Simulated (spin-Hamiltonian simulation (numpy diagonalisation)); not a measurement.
# An arsenic-centred radical: what one parameter does to the EPR spectrum

Both are simulated powder spectra of an arsenic-centred radical at 9.6 GHz, from spin Hamiltonians that differ in one respect. g along x went from 2.0285 to 2.0585. The spectrum alone wouldn't tell which axis was changed, because in spectrum 1 y has the same parameters as x.

For spectrum 1: spin S = 1/2; g = 2.0285; A⊥(⁷⁵As) = 2341 MHz and A∥(⁷⁵As) = 3059 MHz.

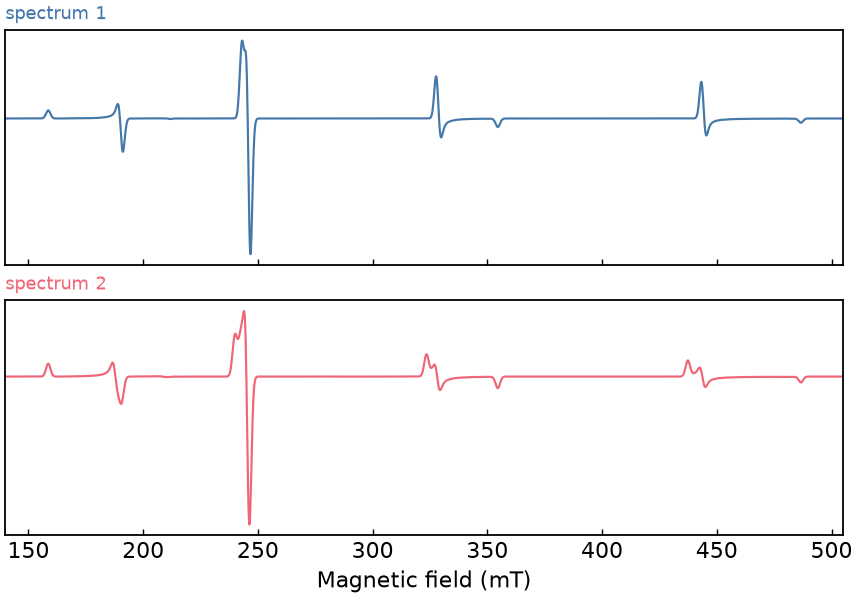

For crystallites with that axis along the field, this moves the resonance from 338.1 to 333.2 mT (hyperfine splitting left out). Signals of the other axes stay where they were.
